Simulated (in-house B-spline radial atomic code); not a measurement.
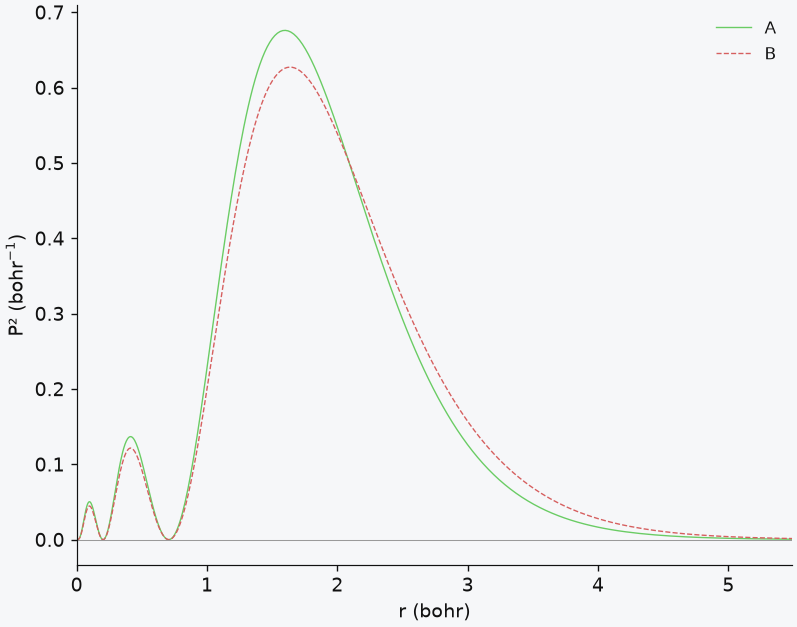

Br⁺ (Z = 35, 34 electrons) was computed in two configurations: [Ar] 3d10 4s2 4p3 5p1 (high spin); [Ar] 3d10 4s2 4p4 (high spin). Theory: non-relativistic Hartree-Fock, spin-polarised, average of configuration, point nucleus, basis-set limit (computed with an in-house B-spline radial code).

The plot shows P² of the 4p up orbital in both runs.

**Assign A and B.**

A is [Ar] 3d10 4s2 4p3 5p1 (high spin) (⟨r⟩ = 1.86 bohr, eigenvalue −29.8 eV); B is [Ar] 3d10 4s2 4p4 (high spin) (⟨r⟩ = 1.96 bohr, eigenvalue −23.5 eV). The orbital is smaller where the other electrons screen the nucleus less.

Two timed runs behind this needed 0.51 s of wall time each, on one thread (processor not recorded).
